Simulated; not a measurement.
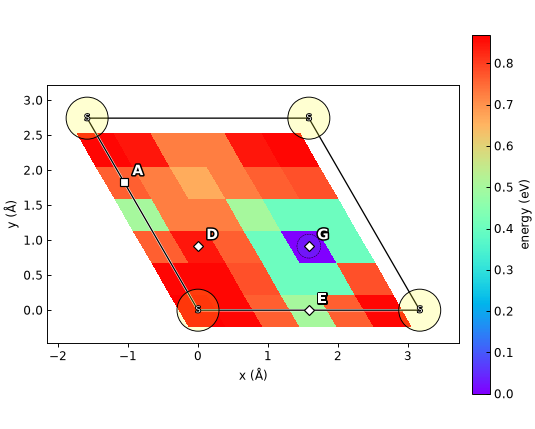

Si on a two-dimensional sheet of WS₂ of the 1T type (12 atoms of substrate and one adsorbate in a 2 × 2 cell). Si is moved over the surface cell; relaxed at each place: the height of the adsorbate's atoms; substrate rigid; the origin of the map has the adsorbate above S5. Places are given modulo a cell vector. The map is drawn in real space over the plane of the surface. The grid has 6 × 6 points; 10 points were computed and 26 follow by symmetry. Places are given in fractions of the 1 × 1 surface cell. Energies are in eV, from the lowest grid point. The magnetic moment jumps between some neighbouring points. Computed with an electronic-structure code, DFT PBE+D3(BJ), scalar-relativistic, plane waves, PAW. Settings: cutoff 420 eV, k-mesh 6×6×1, gaussian smearing 0.1 eV, spin-polarised.

The picture shows one coloured cell a grid point, labelled circles for the atoms of the top layer and small ones for the second layer, the outline of one cell of the plane, lettered points.

Question: Is G the lowest point of the computed grid?

Answer: Yes. G, at a threefold hollow over a second-layer W atom, (4/6, 2/6) of the cell vectors, has the lowest energy of the grid.

Question: Rank the lettered points by energy, lowest first.

Answer: G (0.00 eV), E (0.50 eV), A (0.76 eV), D (0.84 eV).

PAW datasets: the set soft_1.

A run of the calculation behind this (13 atoms in its input) took 22 min of wall time on 4 threads of Arm Neoverse V2. Launch command: `dft run input.yaml --threads 4 --pin off --max-ram 12288MiB --backend cpu --events-out ev --progress --plain --runs-dir out`. The host was shared with other jobs. The program was a development build.
